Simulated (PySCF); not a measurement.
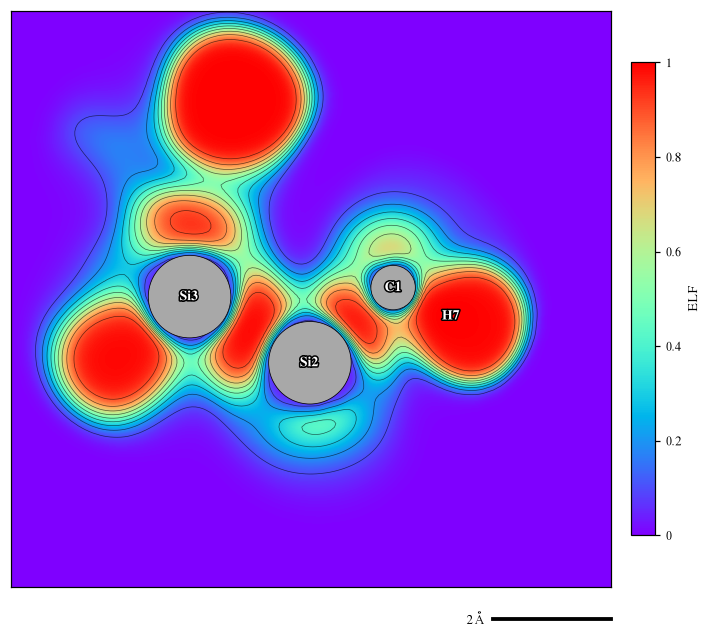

Figure. CH9ClSi3 (SMILES C[SiH2][SiH2][SiH2]Cl). ELF on the plane of atoms C1, Si2 and Si3. Grey discs cover the atomic cores.

Geometry: GFN2-xTB.

Computed with PySCF, PBE0/pcSseg-1, SCF density, gas phase, non-relativistic.

Input

```
{"job": {"kind": "nmr", "xc": "PBE0", "basis": "pcSseg-1"}, "charge": 0, "multiplicity": 1}
C     -1.822997     0.660335     0.713650
Si    -1.402954    -0.768208    -0.467289
Si     0.812221    -0.563968    -1.151949
Si     2.255787     0.431502     0.366978
Cl     1.837325    -0.296633     2.226500
H     -1.181152     0.642000     1.590347
H     -2.850320     0.601432     1.060650
H     -1.694954     1.626603     0.232619
H     -1.662891    -2.030144     0.240079
H     -2.358144    -0.730011    -1.585480
H      1.354373    -1.879633    -1.532717
H      0.923982     0.217797    -2.396166
H      2.097275     1.883202     0.490550
H      3.691771     0.205255     0.190062
```

Command:

```sh
OMP_NUM_THREADS=1 python probes_run.py task.json out
```

**Read the bonding off the picture.**

The section cuts through C, Si and H sites.
C–Si (1.90 Å): the ELF peaks at about 0.95 between the atoms; localised, covalent bonding.
Si–Si (2.33 Å): the ELF peaks at about 1 between the atoms, as expected for localised, covalent bonding.
C–H (1.09 Å): the ELF climbs to about 1 towards the hydrogen, as it does in any bond to H: an ordinary covalent bond to hydrogen.

Time and hardware: the PBE0/pcSseg-1 NMR shielding run behind this (14 atoms in its input) took 45 s of wall time on one thread of Arm Neoverse N1, with a peak memory of 0.73 GiB. The host was shared, so the time is rough.
